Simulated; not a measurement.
```sh
dft run in.yaml --threads 2 --pin off --events-out ev --progress --plain --max-ram 3481MiB
```

```yaml
crystal:
  periodic: [false, false, false]
  atoms:
    - {symbol: S, position_ang: [-0.590562, 0.536140, -0.261927]}
    - {symbol: Te, position_ang: [1.476084, 0.184671, 0.828421]}
    - {symbol: H, position_ang: [-0.842162, -0.694416, -0.539769]}
basis:
  gaussian: {orbitals: def2-TZVPP}
magnetization: {spin_polarized: true, initial_magnetization: 1}
correlation: {method: ccsd_t}
scf: {omitted_lower_state_checks: [cluster_reference]}
output: {forces: true}
```

Geometry: a frame of the PBE0-D4/def2-SVP trajectory.

What structure does this define?

Formula HSTe. As SMILES it reads `S[Te]`. It is an open-shell species. Coordination: 1 S bent.

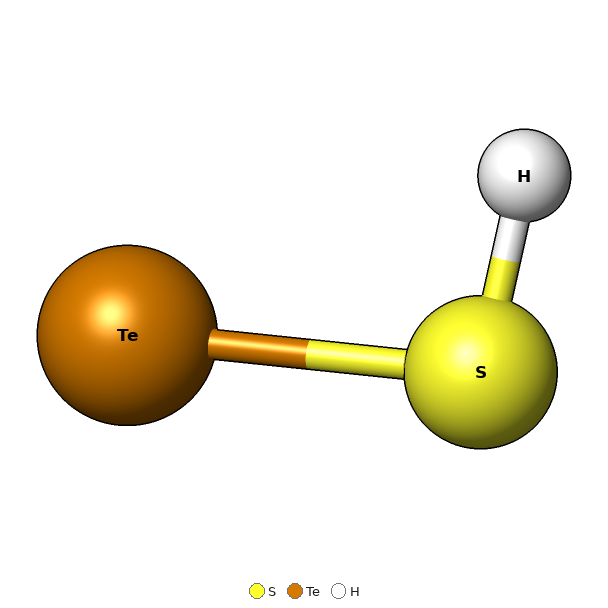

The run behind this (3 atoms in its input) took 1.9 min of wall time on 2 threads of Arm Neoverse V2. The host was shared with other jobs. The program was a development build.
